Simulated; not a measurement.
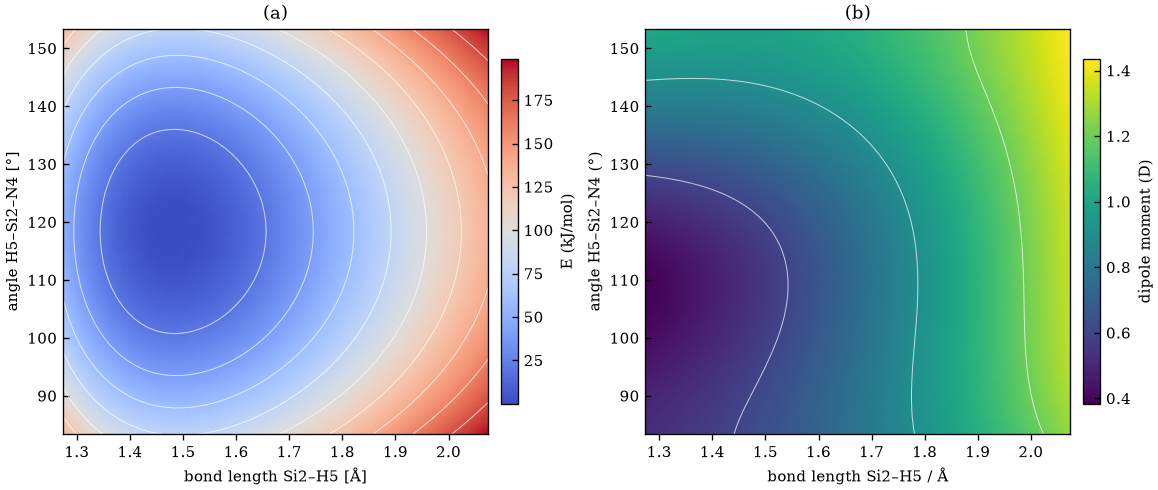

CH₄ClNSi, SMILES Cl[SiH]1CN1. The first coordinate is: bond length Si2–H5; the second: angle H5–Si2–N4. Nothing is relaxed (all other coordinates rigid). The scan uses an 11 × 11 grid. Energies: kJ/mol, counted from the relaxed molecule at the same level. Theory: RKS PBE-D4/def2-TZVP.

Panel (a) is the energy and panel (b) the computed dipole moment on the same grid.

In the figure: a smooth colour map with a few white contour lines. Between grid points the surface is interpolated.

> How does the dipole moment vary over the map, and what is it at the lowest grid point?

Leaving out the highest fifth of the energies, it runs from 0.39 D at bond length Si2–H5 = 1.274 Å, angle H5–Si2–N4 = 111.4° to 1.26 D at bond length Si2–H5 = 1.994 Å, angle H5–Si2–N4 = 132.4°. At the lowest grid point, bond length Si2–H5 = 1.514 Å, angle H5–Si2–N4 = 118.4°, it is 0.60 D.

Cost: the run behind this (8 atoms in its input) took 8.6 min of wall time on one thread of Arm Neoverse V2. The command was `dft run input.yaml --threads 1 --pin off --max-ram 2560MiB --backend cpu --events-out ev --progress --plain --runs-dir out`. The host was shared, and the program was a development build.
